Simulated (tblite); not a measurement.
## C6H7NO2Si: geometry relaxation (part 1 of 2)

C6H7NO2Si, computed with GFN2-xTB geometry optimisation, gas phase (tblite 0.8.0).

It belongs to a series of runs on one base structure; here: H on Si replaced by CN.

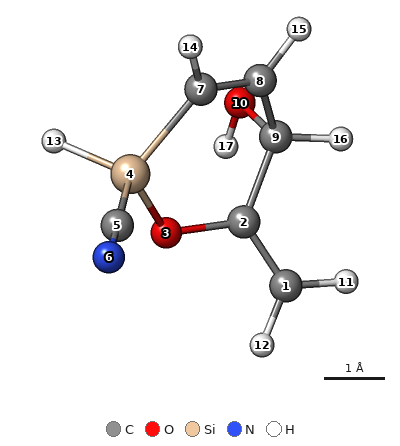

*The structure as given in the input (ball-and-stick view, seen at a tilt; atoms are numbered from 1 in the order of the input).*

## Input
```
{"job": {"kind": "relax", "xc": "GFN2-xTB", "basis": "xTB"}, "charge": 0, "multiplicity": 1}
C     -1.747400     1.574000    -0.640100
C     -0.879500     0.578600    -0.521300
O      0.388900     0.725700    -1.110000
Si     1.751700     0.126800    -0.364600
C      2.907500     1.461100     0.301700
N      3.620100     2.281500     0.700300
C      1.145300    -0.978600     1.007700
C     -0.157600    -1.267900     1.122100
C     -1.228000    -0.740100     0.200200
O     -1.474700    -1.751000    -0.767000
H     -2.759000     1.517400    -0.223400
H     -1.493300     2.483300    -1.167800
H      2.465400    -0.736800    -1.325300
H      1.896300    -1.397200     1.672600
H     -0.500000    -1.958200     1.887400
H     -2.156900    -0.603300     0.790800
H     -1.785700    -1.303100    -1.573100
```

The first line tells a small driver script what to run in tblite; the rest is the geometry in Å.

Machine: 1 CPU thread, shared host.

Launched with:
```bash
OMP_NUM_THREADS=1 python <driver script> task.json out
```

## What the program printed
```
step      E/eV     max force
  0    -792.51189    1.600
  1    -792.51841    4.465
  2    -792.59392    0.959
  3    -792.62056    0.806
  4    -792.64393    0.435
  5    -792.66876    0.339
  6    -792.67800    0.272
  7    -792.69390    0.261
  8    -792.70244    0.303
  9    -792.71015    0.230
 10    -792.71564    0.230
 11    -792.72118    0.195
 12    -792.72662    0.177
 13    -792.73196    0.185
 14    -792.73680    0.197
 15    -792.74119    0.155
 16    -792.74494    0.148
 17    -792.74806    0.123
 18    -792.75080    0.145
 19    -792.75341    0.130
 20    -792.75580    0.109
 21    -792.75771    0.094
 22    -792.75926    0.108
 23    -792.76075    0.110
 24    -792.76229    0.174
 25    -792.76364    0.168
 26    -792.76505    0.106
 27    -792.76651    0.104
 28    -792.76762    0.092
 29    -792.76871    0.070
 30    -792.76947    0.077
 31    -792.77007    0.066
 32    -792.77079    0.073
 33    -792.77192    0.091
 34    -792.77351    0.092
 35    -792.77527    0.104
 36    -792.77670    0.092
 37    -792.77773    0.076
 38    -792.77865    0.080
 39    -792.77988    0.099
 40    -792.78153    0.173
 41    -792.78368    0.144
 42    -792.78640    0.147
 43    -792.78937    0.134
 44    -792.79244    0.145
 45    -792.79583    0.265
 46    -792.79833    0.139
 47    -792.80157    0.205
 48    -792.80460    0.182
 49    -792.80874    0.187
 50    -792.81352    0.166
 51    -792.81806    0.172
 52    -792.82141    0.250
 53    -792.82650    0.209
 54    -792.83142    0.246
 55    -792.83773    0.230
 56    -792.84246    0.174
 57    -792.84831    0.201
 58    -792.85288    0.256
 59    -792.85759    0.155
 60    -792.86082    0.138
 61    -792.86393    0.141
 62    -792.86566    0.182
 63    -792.86826    0.172
 64    -792.87072    0.098
 65    -792.87233    0.099
 66    -792.87409    0.109
 67    -792.87662    0.199
 68    -792.87922    0.201
 69    -792.88121    0.150
 70    -792.88247    0.111
 71    -792.88342    0.087
 72    -792.88464    0.112
 73    -792.88635    0.129
 74    -792.88904    0.084
 75    -792.89001    0.090
 76    -792.89081    0.085
 77    -792.89143    0.094
 78    -792.89194    0.077
 79    -792.89223    0.038
 80    -792.89245    0.039
 81    -792.89269    0.064
 82    -792.89304    0.098
 83    -792.89344    0.107
 84    -792.89374    0.064
 85    -792.89394    0.035
 86    -792.89413    0.045
 87    -792.89439    0.067
 88    -792.89468    0.095
 89    -792.89495    0.040
 90    -792.89518    0.035
 91    -792.89536    0.075
 92    -792.89549    0.075
 93    -792.89563    0.067
 94    -792.89575    0.030
 95    -792.89586    0.024
 96    -792.89595    0.044
 97    -792.89603    0.061
 98    -792.89614    0.065
 99    -792.89630    0.050
100    -792.89647    0.031
101    -792.89659    0.034
102    -792.89667    0.039
103    -792.89676    0.036
104    -792.89687    0.039
105    -792.89698    0.026
106    -792.89705    0.016
107    -792.89708    0.013
108    -792.89710    0.016
109    -792.89712    0.015
110    -792.89714    0.008
```

## Trajectory as extended XYZ (Å, eV, eV/Å), 28 of the 111 frames kept, from step=0 to step=110
```
17
Properties=species:S:1:pos:R:3:forces:R:3 step=0 energy=-792.51189
C    -1.7474    1.5740   -0.6401   -0.4850   0.0030   0.1100
C    -0.8795    0.5786   -0.5213    0.7100  -0.0130   0.0840
O     0.3889    0.7257   -1.1100   -0.4840  -0.5580   1.1640
Si    1.7517    0.1268   -0.3646   -0.2280  -0.1070  -0.6860
C     2.9075    1.4611    0.3017    0.5530   1.0070   0.3510
N     3.6201    2.2815    0.7003   -0.9460  -1.1720  -0.5390
C     1.1453   -0.9786    1.0077   -0.5240   0.0160   0.2500
C    -0.1576   -1.2679    1.1221    0.9120   0.1270   0.2170
C    -1.2280   -0.7401    0.2002    0.2730   0.4540  -0.2550
O    -1.4747   -1.7510   -0.7670   -0.0710   0.2050  -0.5310
H    -2.7590    1.5174   -0.2234    0.6350  -0.0410  -0.2460
H    -1.4933    2.4833   -1.1678   -0.0040  -0.1990   0.0960
H     2.4654   -0.7368   -1.3253   -0.1000   0.3950  -0.0170
H     1.8963   -1.3972    1.6726   -0.4280  -0.0750   0.0310
H    -0.5000   -1.9582    1.8874   -0.0720   0.0800  -0.1510
H    -2.1569   -0.6033    0.7908    0.2000   0.2300  -0.1640
H    -1.7857   -1.3031   -1.5731    0.0590  -0.3520   0.2850
17
Properties=species:S:1:pos:R:3:forces:R:3 step=4 energy=-792.64393
C    -1.7454    1.5672   -0.6417   -0.1490   0.0290   0.0460
C    -0.8695    0.5834   -0.5044    0.1130  -0.1530   0.2200
O     0.3742    0.7019   -1.0557    0.0480   0.0360   0.1220
Si    1.7454    0.1190   -0.3836    0.0850  -0.0940   0.1140
C     2.8870    1.4636    0.2917   -0.0910   0.1530  -0.0600
N     3.6076    2.2618    0.6931   -0.2580  -0.3210  -0.1390
C     1.1481   -0.9660    1.0134   -0.2230  -0.0230   0.1110
C    -0.1449   -1.2605    1.1262    0.2630   0.1610  -0.0480
C    -1.2112   -0.7253    0.1931   -0.0280  -0.0330   0.0670
O    -1.4659   -1.7439   -0.7742    0.1230   0.1480  -0.1970
H    -2.7381    1.5115   -0.2311    0.0550  -0.0910  -0.0290
H    -1.4936    2.4718   -1.1620    0.0830   0.0380  -0.0440
H     2.4618   -0.7142   -1.3350    0.0240   0.1600  -0.2760
H     1.8730   -1.4040    1.6795   -0.1020  -0.0970   0.1790
H    -0.5046   -1.9534    1.8790   -0.0270   0.0780  -0.0910
H    -2.1399   -0.5873    0.7780    0.1020   0.1620  -0.0700
H    -1.7910   -1.3138   -1.5762   -0.0190  -0.1530   0.0960
17
Properties=species:S:1:pos:R:3:forces:R:3 step=8 energy=-792.70244
C    -1.7420    1.5621   -0.6371    0.1150  -0.0640   0.0430
C    -0.8544    0.5880   -0.4693   -0.0760   0.1900  -0.2230
O     0.3862    0.7072   -1.0103    0.0500   0.0850  -0.0080
Si    1.7543    0.0851   -0.3770   -0.0650  -0.1100  -0.1580
C     2.8320    1.4657    0.2599    0.1320   0.0310   0.0730
N     3.5796    2.2250    0.6783   -0.0290   0.0810  -0.0160
C     1.1547   -0.9645    1.0409   -0.1000  -0.1290  -0.0370
C    -0.1404   -1.2430    1.1261    0.0910  -0.0120   0.0210
C    -1.2013   -0.7224    0.1936    0.0250   0.1540  -0.0540
O    -1.4187   -1.7307   -0.7903    0.0710  -0.0010   0.0000
H    -2.7357    1.4881   -0.2355    0.0090   0.0010  -0.0460
H    -1.4771    2.4639   -1.1626   -0.0200  -0.0410   0.0550
H     2.4637   -0.6654   -1.4049   -0.0510   0.0840  -0.0970
H     1.8404   -1.4275    1.7275    0.0430  -0.0380   0.1640
H    -0.5123   -1.9347    1.8609   -0.1050  -0.1070   0.2110
H    -2.1268   -0.5516    0.7678   -0.0560  -0.1310  -0.0290
H    -1.8092   -1.3333   -1.5779   -0.0320   0.0080   0.1010
17
Properties=species:S:1:pos:R:3:forces:R:3 step=12 energy=-792.72662
C    -1.7381    1.5673   -0.6324    0.0280  -0.0350  -0.0630
C    -0.8457    0.5993   -0.4854    0.0160  -0.0280   0.1670
O     0.4004    0.7317   -1.0033    0.0050  -0.0220   0.0150
Si    1.7542    0.0599   -0.3869    0.0510   0.0540   0.1190
C     2.8296    1.4567    0.2574    0.0140  -0.1660   0.0140
N     3.5637    2.2322    0.6701   -0.0340   0.0670  -0.0190
C     1.1570   -0.9936    1.0475    0.0040  -0.0310  -0.0250
C    -0.1438   -1.2467    1.1395   -0.0090   0.0000   0.0530
C    -1.1904   -0.7084    0.1899    0.0410  -0.1660   0.0460
O    -1.3819   -1.7218   -0.7941    0.0630  -0.0320  -0.0430
H    -2.7348    1.4785   -0.2462   -0.0220   0.0090  -0.0100
H    -1.4738    2.4640   -1.1559   -0.0250   0.1550  -0.0290
H     2.4549   -0.6322   -1.4599   -0.0630   0.0180  -0.0370
H     1.8298   -1.4391    1.7701   -0.0490   0.0410  -0.1170
H    -0.5324   -1.9333    1.8851   -0.0100   0.1520  -0.0180
H    -2.1299   -0.5632    0.7538    0.0460  -0.0140  -0.0900
H    -1.8259   -1.3392   -1.5591   -0.0560   0.0000   0.0360
17
Properties=species:S:1:pos:R:3:forces:R:3 step=16 energy=-792.74494
C    -1.7298    1.5684   -0.6419   -0.0180   0.0130   0.0470
C    -0.8327    0.6065   -0.4671    0.0020   0.0390  -0.0500
O     0.4134    0.7431   -0.9801    0.0240  -0.0040   0.0750
Si    1.7603    0.0410   -0.3826   -0.0020  -0.0710  -0.0400
C     2.8419    1.4216    0.2668    0.0650   0.0500   0.0710
N     3.5343    2.2474    0.6540   -0.0220  -0.0210  -0.0130
C     1.1572   -1.0208    1.0438   -0.0220   0.0570   0.0200
C    -0.1460   -1.2462    1.1564   -0.0070   0.0410  -0.0970
C    -1.1720   -0.7189    0.1880   -0.0850   0.0850  -0.0860
O    -1.3319   -1.7200   -0.8114    0.0590   0.0220  -0.0680
H    -2.7306    1.4725   -0.2627    0.0020  -0.0010  -0.0210
H    -1.4793    2.4859   -1.1491    0.0160  -0.1110   0.0460
H     2.4273   -0.5946   -1.5124   -0.0440  -0.0310   0.0400
H     1.8151   -1.4447    1.7850    0.1200  -0.0520  -0.0370
H    -0.5555   -1.9011    1.9140    0.0350   0.0760   0.0770
H    -2.1242   -0.5804    0.7204   -0.0940  -0.0360   0.0410
H    -1.8542   -1.3477   -1.5309   -0.0310  -0.0560  -0.0050
17
Properties=species:S:1:pos:R:3:forces:R:3 step=20 energy=-792.75580
C    -1.7287    1.5697   -0.6379   -0.0150   0.0040   0.0180
C    -0.8285    0.6128   -0.4624   -0.0370  -0.0330   0.0180
O     0.4233    0.7508   -0.9539   -0.0270   0.0740   0.0110
Si    1.7669    0.0255   -0.3801    0.0050   0.0660   0.0030
C     2.8560    1.4007    0.2831   -0.0530  -0.0070  -0.0420
N     3.5205    2.2588    0.6469    0.0390  -0.0150   0.0370
C     1.1565   -1.0260    1.0452    0.0370  -0.0320  -0.0290
C    -0.1501   -1.2376    1.1532    0.0270   0.0370   0.0990
C    -1.1759   -0.7169    0.1767    0.0540  -0.0400   0.0710
O    -1.2948   -1.7110   -0.8353   -0.0160   0.0600  -0.0030
H    -2.7327    1.4690   -0.2743   -0.0490  -0.0250   0.0110
H    -1.4772    2.4845   -1.1394    0.0470   0.0530  -0.0180
H     2.4038   -0.5881   -1.5325    0.0270  -0.0800  -0.0130
H     1.8286   -1.4555    1.7748   -0.0490  -0.0090  -0.0240
H    -0.5583   -1.8585    1.9415    0.0020   0.0460  -0.0040
H    -2.1382   -0.5995    0.7048    0.0300  -0.0340  -0.0820
H    -1.8781   -1.3666   -1.5205   -0.0200  -0.0660  -0.0520
17
Properties=species:S:1:pos:R:3:forces:R:3 step=24 energy=-792.76229
C    -1.7328    1.5730   -0.6319   -0.0160   0.0080  -0.0180
C    -0.8321    0.6164   -0.4538    0.0240   0.0680   0.0250
O     0.4237    0.7718   -0.9306    0.0000   0.0490   0.0010
Si    1.7684    0.0255   -0.3857   -0.0410  -0.0240  -0.0390
C     2.8568    1.3952    0.2852   -0.0180   0.0170  -0.0530
N     3.5184    2.2552    0.6504    0.0340  -0.0270   0.0390
C     1.1620   -1.0326    1.0377   -0.0300  -0.0040  -0.0300
C    -0.1464   -1.2219    1.1645   -0.0200  -0.0200  -0.0850
C    -1.1702   -0.7182    0.1763   -0.0260   0.0280  -0.0890
O    -1.2720   -1.6984   -0.8533    0.1160  -0.1190   0.0530
H    -2.7422    1.4626   -0.2809    0.0140   0.0300  -0.0230
H    -1.4671    2.4876   -1.1328   -0.0400  -0.0190   0.0480
H     2.3936   -0.6024   -1.5416   -0.0050  -0.0220   0.0390
H     1.8302   -1.4668    1.7652    0.0100   0.0030   0.0280
H    -0.5591   -1.8229    1.9631    0.0040   0.0020   0.0460
H    -2.1432   -0.6187    0.6807   -0.0090  -0.0070   0.0280
H    -1.8951   -1.3935   -1.5223    0.0030   0.0360   0.0290
17
Properties=species:S:1:pos:R:3:forces:R:3 step=29 energy=-792.76871
C    -1.7410    1.5770   -0.6288   -0.0110   0.0030   0.0070
C    -0.8349    0.6273   -0.4474   -0.0140  -0.0290  -0.0350
O     0.4226    0.8056   -0.9106    0.0140  -0.0120   0.0090
Si    1.7606    0.0266   -0.3965    0.0160  -0.0040   0.0170
C     2.8540    1.3972    0.2705    0.0020  -0.0510  -0.0120
N     3.5260    2.2360    0.6650    0.0100  -0.0250   0.0000
C     1.1607   -1.0393    1.0244    0.0190   0.0240   0.0140
C    -0.1482   -1.2162    1.1603    0.0180   0.0240   0.0610
C    -1.1668   -0.7187    0.1650    0.0180  -0.0300   0.0460
O    -1.2370   -1.7029   -0.8624    0.0110   0.0350  -0.0160
H    -2.7525    1.4660   -0.2909   -0.0460  -0.0050   0.0060
H    -1.4702    2.4948   -1.1160   -0.0250   0.0650   0.0050
H     2.3852   -0.6281   -1.5362   -0.0210   0.0010  -0.0120
H     1.8290   -1.4699    1.7562   -0.0120   0.0350  -0.0150
H    -0.5560   -1.7879    1.9847   -0.0180  -0.0090  -0.0460
H    -2.1457   -0.6378    0.6622   -0.0020   0.0160  -0.0110
H    -1.8929   -1.4178   -1.5093    0.0390  -0.0370  -0.0160
17
Properties=species:S:1:pos:R:3:forces:R:3 step=33 energy=-792.77192
C    -1.7480    1.5816   -0.6257   -0.0150   0.0160  -0.0060
C    -0.8382    0.6328   -0.4480    0.0000   0.0680   0.0600
O     0.4260    0.8251   -0.8861   -0.0420   0.0010  -0.0380
Si    1.7586    0.0184   -0.4021   -0.0370   0.0030  -0.0290
C     2.8568    1.3812    0.2608    0.0610  -0.0020   0.0380
N     3.5264    2.2151    0.6696    0.0200  -0.0180  -0.0120
C     1.1620   -1.0397    1.0228   -0.0230   0.0120   0.0310
C    -0.1471   -1.2033    1.1687   -0.0260   0.0260  -0.0400
C    -1.1596   -0.7188    0.1619   -0.0250   0.0660  -0.0580
O    -1.1972   -1.6957   -0.8743    0.0260  -0.0440   0.0420
H    -2.7656    1.4642   -0.3013    0.0320  -0.0260  -0.0060
H    -1.4816    2.5118   -1.0978   -0.0200  -0.0400   0.0280
H     2.3678   -0.6352   -1.5496   -0.0180  -0.0150  -0.0240
H     1.8276   -1.4663    1.7554    0.0560   0.0050   0.0480
H    -0.5630   -1.7630    1.9950   -0.0030  -0.0300   0.0160
H    -2.1471   -0.6488    0.6420   -0.0030  -0.0150  -0.0010
H    -1.8850   -1.4473   -1.5012    0.0200  -0.0070  -0.0510
17
Properties=species:S:1:pos:R:3:forces:R:3 step=37 energy=-792.77773
C    -1.7680    1.5929   -0.6204    0.0210  -0.0180   0.0390
C    -0.8491    0.6520   -0.4453    0.0090  -0.0260   0.0090
O     0.4175    0.8500   -0.8755   -0.0010   0.0260  -0.0230
Si    1.7442    0.0168   -0.4150   -0.0020   0.0320   0.0230
C     2.8766    1.3528    0.2495   -0.0170  -0.0200   0.0120
N     3.5510    2.1711    0.6806    0.0540  -0.0040  -0.0180
C     1.1598   -1.0238    1.0302    0.0010   0.0310  -0.0030
C    -0.1504   -1.1793    1.1763   -0.0040  -0.0580  -0.0100
C    -1.1570   -0.7081    0.1524    0.0130  -0.0270   0.0360
O    -1.1471   -1.6966   -0.8739    0.0040   0.0160   0.0090
H    -2.7871    1.4576   -0.3109    0.0050  -0.0410   0.0300
H    -1.5131    2.5381   -1.0643    0.0230  -0.0150  -0.0310
H     2.3393   -0.6634   -1.5565   -0.0560   0.0170  -0.0160
H     1.8398   -1.4433    1.7582   -0.0720   0.0250  -0.0020
H    -0.5711   -1.7501    1.9948    0.0100   0.0480   0.0060
H    -2.1512   -0.6616    0.6206   -0.0160  -0.0060  -0.0370
H    -1.8412   -1.4930   -1.5106    0.0270   0.0210  -0.0250
17
Properties=species:S:1:pos:R:3:forces:R:3 step=41 energy=-792.78368
C    -1.7780    1.5977   -0.6025   -0.0270  -0.0170  -0.0130
C    -0.8513    0.6642   -0.4339    0.0040  -0.0280  -0.0630
O     0.4114    0.8800   -0.8675    0.0400  -0.0400   0.0650
Si    1.7293    0.0219   -0.4222    0.0240  -0.0260  -0.0350
C     2.8951    1.3219    0.2505    0.0140   0.0680  -0.0140
N     3.5861    2.1293    0.6766    0.0360  -0.0470  -0.0200
C     1.1530   -1.0032    1.0363   -0.0310  -0.0360  -0.0390
C    -0.1551   -1.1722    1.1787   -0.0100   0.1310   0.0600
C    -1.1509   -0.7053    0.1480   -0.0360  -0.0450  -0.0890
O    -1.0962   -1.6913   -0.8785   -0.0160  -0.0090  -0.1080
H    -2.7981    1.4333   -0.3101    0.0050   0.0270   0.0490
H    -1.5323    2.5485   -1.0433   -0.0080  -0.0590   0.0140
H     2.2860   -0.6718   -1.5790   -0.0580   0.0530   0.0470
H     1.8268   -1.4175    1.7695    0.0180   0.0190   0.0340
H    -0.5787   -1.7188    2.0075   -0.0170  -0.0410   0.0700
H    -2.1598   -0.6783    0.5835    0.0080  -0.0020   0.0260
H    -1.7943   -1.5263   -1.5234    0.0530   0.0530   0.0160
17
Properties=species:S:1:pos:R:3:forces:R:3 step=45 energy=-792.79583
C    -1.8135    1.5994   -0.5647    0.0010  -0.0530  -0.0910
C    -0.8638    0.6847   -0.4275   -0.0400   0.0000   0.0610
O     0.4038    0.9497   -0.8065   -0.0740   0.0280  -0.0250
Si    1.6972    0.0230   -0.4423   -0.0070  -0.0140   0.1320
C     2.9351    1.2554    0.2287    0.0680   0.0660  -0.0450
N     3.6883    1.9975    0.6687   -0.0090  -0.0590  -0.0470
C     1.1308   -0.9640    1.0465    0.0080  -0.0710   0.0780
C    -0.1778   -1.1129    1.2031   -0.0290  -0.0770  -0.0270
C    -1.1387   -0.7081    0.1127    0.0470   0.0470   0.0610
O    -0.9486   -1.6723   -0.9171    0.1300  -0.0330   0.1390
H    -2.8308    1.3874   -0.2989   -0.0400   0.0390   0.0490
H    -1.5922    2.5681   -0.9733   -0.0030   0.0230   0.0180
H     2.1372   -0.6858   -1.6296    0.0630  -0.0220  -0.0420
H     1.8000   -1.3428    1.8034    0.0450   0.0360   0.0140
H    -0.6022   -1.6345    2.0524   -0.0280   0.1010  -0.0330
H    -2.1707   -0.7247    0.4886    0.0140  -0.1040  -0.0420
H    -1.6610   -1.6081   -1.5542   -0.1480   0.0940  -0.1990
17
Properties=species:S:1:pos:R:3:forces:R:3 step=49 energy=-792.80874
C    -1.8397    1.5858   -0.5615   -0.0350   0.0650   0.0880
C    -0.8757    0.6888   -0.4163   -0.0310   0.0250  -0.0410
O     0.3880    0.9777   -0.7884    0.0260  -0.0430   0.0610
Si    1.6752    0.0317   -0.4315    0.0330  -0.0350  -0.1270
C     2.9664    1.2344    0.2035   -0.1090  -0.1370  -0.0670
N     3.7692    1.9165    0.6498    0.0630   0.0520  -0.0320
C     1.1145   -0.9514    1.0629    0.0970   0.1110   0.0020
C    -0.1944   -1.0976    1.2115    0.0990  -0.0150   0.0110
C    -1.1300   -0.7141    0.0995   -0.0420  -0.0750  -0.0430
O    -0.8859   -1.6673   -0.9293   -0.0080   0.0010  -0.1250
H    -2.8487    1.3716   -0.2665   -0.0460   0.0030  -0.0300
H    -1.6261    2.5691   -0.9388   -0.0120  -0.0040  -0.0260
H     2.0603   -0.6870   -1.6425    0.0670   0.0440   0.1070
H     1.7905   -1.2830    1.8328    0.0300  -0.0440   0.0710
H    -0.6245   -1.5805    2.0739   -0.1140  -0.0050   0.0750
H    -2.1706   -0.7734    0.4328   -0.0970  -0.0360   0.0480
H    -1.5755   -1.6093   -1.6019    0.0790   0.0930   0.0270
17
Properties=species:S:1:pos:R:3:forces:R:3 step=53 energy=-792.82650
C    -1.8747    1.5798   -0.5360    0.0420  -0.0230   0.0880
C    -0.9007    0.6888   -0.4077    0.0020  -0.0440   0.0980
O     0.3689    0.9905   -0.7493   -0.0610   0.0580  -0.0320
Si    1.6550    0.0285   -0.4306   -0.1040   0.0320   0.1200
C     2.9965    1.1888    0.1639    0.0090  -0.0380   0.0150
N     3.8538    1.8124    0.5961   -0.0190   0.0240  -0.0790
C     1.1129   -0.9124    1.1019   -0.1320  -0.0960   0.0030
C    -0.1994   -1.0845    1.2228   -0.1020   0.0650   0.0160
C    -1.1269   -0.7350    0.0799    0.0500   0.0430   0.0630
O    -0.8093   -1.6504   -0.9619    0.0600   0.0210   0.0340
H    -2.8808    1.3543   -0.2355   -0.0080  -0.0180  -0.0770
H    -1.6727    2.5689   -0.9049   -0.0020   0.0000   0.0060
H     1.9982   -0.6713   -1.6491    0.1320  -0.1300  -0.0960
H     1.7874   -1.2175    1.8915   -0.1060   0.0530  -0.0510
H    -0.6757   -1.5154    2.0965    0.1230   0.0170  -0.0570
H    -2.1805   -0.8376    0.3810    0.1130  -0.0500  -0.0030
H    -1.4588   -1.5758   -1.6684    0.0020   0.0850  -0.0470
```

The GFN2-xTB geometry optimisation behind this (17 atoms in its input) took 0.75 s on one thread of Intel Xeon 6975P-C, with a peak memory of 0.18 GiB. The machine was shared, so the time is rough.
